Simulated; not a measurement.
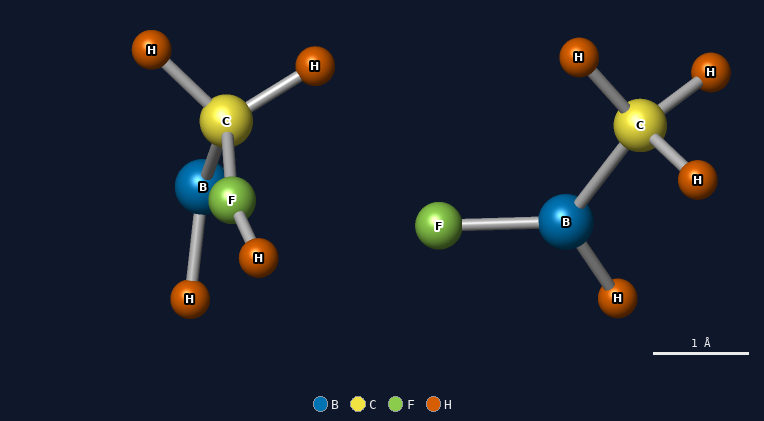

Two geometries of CH₄BF, drawn at one scale. One is the start of a relaxation, the other its converged end. Style: ball-and-stick. Shown from a free direction.

The calculation used RKS PBE-D4/def2-SVP. (force threshold 0.03 eV/Å; at most 250 steps)

Which of the two is the end point?

The right one is the relaxed one. The largest move after the best rigid fit is that of the F atom, 2.43 Å. Largest moves by element: F 2.43 Å, H 1.17 Å, B 0.97 Å, C 0.53 Å. Near-neighbour distances that change, for instance: F–H 0.910 → 3.200 Å, C–H 2.272 → 1.114 Å, B–F 2.487 → 1.337 Å, C–F 1.386 → 2.522 Å. New bonds form: B–F (2.49 → 1.34 Å), C–H (2.27 → 1.11 Å). Bonds break: C–F (1.39 → 2.52 Å), F–H (0.91 → 3.20 Å). Bond angles that change, for instance: B–C–H 109.4° → 114.4°, H–C–H 104.9° → 109.6°. Among other motions, groups turn about B–C by about 65°. After 47 accepted moves (50 points after the start) the energy has fallen by 885.9 kJ/mol. The largest force component goes from 8.4 to 0.0078 eV/Å. The line search rejected the trial steps at points 10, 42, 46 of the run, counted from 0. The forces were under the threshold at step 47 (counted from 0), but the run went on from there.

Timing: the run behind this (7 atoms in its input) took 65 s (wall time) on 2 threads of Intel Xeon Platinum 8259CL. The command was `dft run in.yaml --threads 2 --pin off --events-out ev --progress --plain --max-ram 4352MiB`. The host was shared with other jobs. The program was a development build.
